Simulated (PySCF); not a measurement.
# C2H7P (dimethylphosphine) at 6 levels

We compute a comparison of 6 runs (B3LYP/6-311+G**, BHLYP/6-311+G**, CAM-B3LYP/6-311+G**, PBE0/6-311+G**, r2SCAN/6-311+G**, CCSD(T)/6-311+G**) of C2H7P (dimethylphosphine). Input form: a Python script.

The results are computed with PySCF 2.14.0.

1 further run of the same task is left out (set aside as unsound or not needed).

## 1. The structure to begin with

C2H7P: 10 atoms, total charge 0, spin state singlet. SMILES: `CPC`. Geometry: relaxed at PBE0-D4/def2-TZVP.

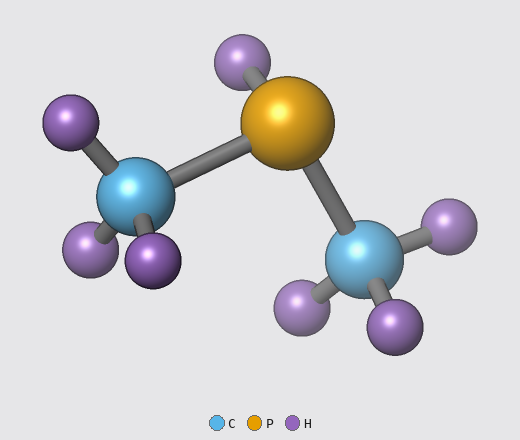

The structure, seen from a chosen angle (carbon blue, phosphorus amber, hydrogen purple).

## 2. A single-point energy at B3LYP/6-311+G(d,p) (run 1)

The input, input.py:

```python
from pyscf import gto, dft

molecule = gto.M(
    atom='''
C       -0.939890       0.562750      -0.912230
P        0.641740       0.851990      -0.010090
C        0.649850      -0.610720       1.112180
H       -1.045210      -0.461770      -1.274720
H       -1.003490       1.248870      -1.759000
H       -1.773550       0.787080      -0.243020
H        1.509100       0.316840      -1.001430
H       -0.090800      -0.454900       1.899770
H        1.627440      -0.693200       1.591080
H        0.424820      -1.546950       0.597430
''',
    verbose=3,
    spin=0,
    charge=0,
    basis='6-311+g**',
    max_memory=1860,
)

mf = dft.RKS(molecule, xc='b3lyp')
mf.grids.level = 5
mf.conv_tol = 1e-10
mf.kernel()
if not mf.converged:
    mf = mf.newton().run(mf.mo_coeff, mf.mo_occ)

e_final = mf.e_tot
print(f'total energy: {e_final:.8f} hartree')
```

Started as:

```console
OMP_NUM_THREADS=1 python input.py
```

Standard output:

```text
converged SCF energy = -421.831812823875
total energy: -421.83181282 hartree
```

Wall time 26 s (1 thread of AMD EPYC 7R43 (Zen 3), shared host); peak memory 0.62 GiB.

## 3. The energy at BHLYP/6-311+G(d,p) (run 2)

The input, calc.py:

```python
# dimethylphosphine
from pyscf import gto, dft

mol = gto.Mole()
mol.atom = '''
C     -0.939890     0.562750    -0.912230
P      0.641740     0.851990    -0.010090
C      0.649850    -0.610720     1.112180
H     -1.045210    -0.461770    -1.274720
H     -1.003490     1.248870    -1.759000
H     -1.773550     0.787080    -0.243020
H      1.509100     0.316840    -1.001430
H     -0.090800    -0.454900     1.899770
H      1.627440    -0.693200     1.591080
H      0.424820    -1.546950     0.597430
'''
mol.spin = 0
mol.basis = '6-311+g**'
mol.max_memory = 1860
mol.verbose = 4
mol.build()

myscf = dft.RKS(mol, xc='bhandhlyp')
myscf.grids.level = 5
myscf.conv_tol = 1e-10
myscf.kernel()
if not myscf.converged:
    myscf = myscf.newton().run(myscf.mo_coeff, myscf.mo_occ)

e_final = myscf.e_tot
print('Final energy', e_final)
```

Started as:

```console
OMP_NUM_THREADS=1 python calc.py
```

Standard output:

```text
PySCF version 2.14.0

[... 76 lines left out ...]
converged SCF energy = -421.745875359146
Final energy -421.745875359146
```

Wall time 25 s (1 thread of AMD EPYC 7R43 (Zen 3), shared host); peak memory 0.62 GiB.

Runs 3 to 4 aren't shown in full; the table further down has their settings and results.

## 4. A single-point energy at r2SCAN/6-311+G(d,p) (run 5)

The input, input.py:

```python
from pyscf import gto, dft

mol = gto.M(
    atom='''
C     -1.776135     1.063443    -1.723865
P      1.212713     1.610028    -0.019067
C      1.228039    -1.154094     2.101716
H     -1.975161    -0.872619    -2.408872
H     -1.896321     2.360022    -3.324028
H     -3.351524     1.487366    -0.459241
H      2.851786     0.598741    -1.892428
H     -0.171587    -0.859636     3.590045
H      3.075416    -1.309958     3.006705
H      0.802793    -2.923312     1.128979
''',
    verbose=4,
    max_memory=1860,
    charge=0,
    basis='6-311+g**',
    unit='bohr',
)

myscf = dft.RKS(mol)
myscf.xc = 'r2scan'
myscf.grids.level = 5
myscf.conv_tol = 1e-10
myscf.kernel()
if not myscf.converged:
    myscf = myscf.newton().run(myscf.mo_coeff, myscf.mo_occ)

e_tot = myscf.e_tot
print('E(%s) = %.9f' % ('R2SCAN', e_tot))
```

Started as:

```console
OMP_NUM_THREADS=1 python input.py
```

Standard output:

```text
PySCF version 2.14.0

[... 81 lines left out ...]
converged SCF energy = -421.721946260326
E(R2SCAN) = -421.721946260
```

Run time: 46 s. Hardware: 1 thread of AMD EPYC 7R43 (Zen 3), shared host; peak memory 0.68 GiB.

## 5. A single-point energy at CCSD(T)/6-311+G(d,p) (run 6)

The input, geometry.xyz:

```xyz
10

C     -0.939890     0.562750    -0.912230
P      0.641740     0.851990    -0.010090
C      0.649850    -0.610720     1.112180
H     -1.045210    -0.461770    -1.274720
H     -1.003490     1.248870    -1.759000
H     -1.773550     0.787080    -0.243020
H      1.509100     0.316840    -1.001430
H     -0.090800    -0.454900     1.899770
H      1.627440    -0.693200     1.591080
H      0.424820    -1.546950     0.597430
```

The input, input.py:

```python
# dimethylphosphine
from pyscf import gto, scf, cc

mol = gto.M(
    atom='geometry.xyz',
    spin=0,
    verbose=4,
    basis='6-311+g**',
    max_memory=1860,
)

mf = scf.RHF(mol)
mf.conv_tol = 1e-10
mf.kernel()
if not mf.converged:
    mf = mf.newton().run(mf.mo_coeff, mf.mo_occ)

mycc = cc.CCSD(mf, frozen=7)
mycc.kernel()
e_t = mycc.ccsd_t()
energy = mycc.e_tot + e_t
print('E(%s) = %.9f' % ('CCSD(T)', energy))
```

Started as:

```console
OMP_NUM_THREADS=1 python input.py
```

Standard output:

```text
PySCF version 2.14.0

[... 62 lines left out ...]
converged SCF energy = -420.573385810591
[... 12 lines left out ...]
Init t2, MP2 energy = -421.012380847005  E_corr(MP2) -0.438995036414329
[... 11 lines left out ...]
CCSD converged
[... 2 lines left out ...]
E(CCSD(T)) = -421.077322612
```

It took 60 s on 1 thread of AMD EPYC 7R43 (Zen 3), shared host; peak memory 0.95 GiB.

## 6. All runs side by side

```
run                level  integration grid  frozen core orbitals  energy (Eh)  dipole moment (D) of the reference  HOMO energy (eV)  LUMO energy (eV)  wall time
  1      B3LYP/6-311+G**                 5                     –  -421.831813                                1.32             -6.50             -0.20       26 s
  2      BHLYP/6-311+G**                 5                     –  -421.745875                                1.32             -7.74              0.47       25 s
  3  CAM-B3LYP/6-311+G**                 5                     –  -421.760022                                1.33             -8.01              0.61       52 s
  4       PBE0/6-311+G**                 5                     –  -421.571017                                1.40             -6.68              0.06       24 s
  5     r2SCAN/6-311+G**                 5                     –  -421.721946                                1.43             -5.75              0.07       46 s
  6    CCSD(T)/6-311+G**                 –                     7  -421.077323                                1.35             -9.34              1.61       60 s
```

## 7. Outcome

| quantity | value |
| --- | --- |
| run 6: total energy | -421.07732 Eh |
| run 6: dipole moment (Hartree–Fock density) | 1.35 D |
| run 6: HOMO energy (Hartree–Fock orbitals) | -9.34 eV |
| run 6: LUMO energy (Hartree–Fock orbitals) | 1.61 eV |
| run 6: HOMO–LUMO gap (Hartree–Fock orbitals) | 10.95 eV |
| run 6: correlation energy (7 core orbitals frozen) | -503.9 mEh |
| run 6: (T) correction | -15.42 mEh |
| run 6: T1 diagnostic | 0.009 |

What this shows: Over runs 1, 2, 3, 4, 5 the dipole moment (its size) runs from 1.32 D (BHLYP/6-311+G**) to 1.43 D (r2SCAN/6-311+G**). Over runs 1, 2, 3, 4, 5 the HOMO–LUMO gap runs from 5.82 eV (r2SCAN/6-311+G**) to 8.62 eV (CAM-B3LYP/6-311+G**). Totals of different functionals can't be ranked against each other. All runs together took 3.9 min, the longest 60 s.
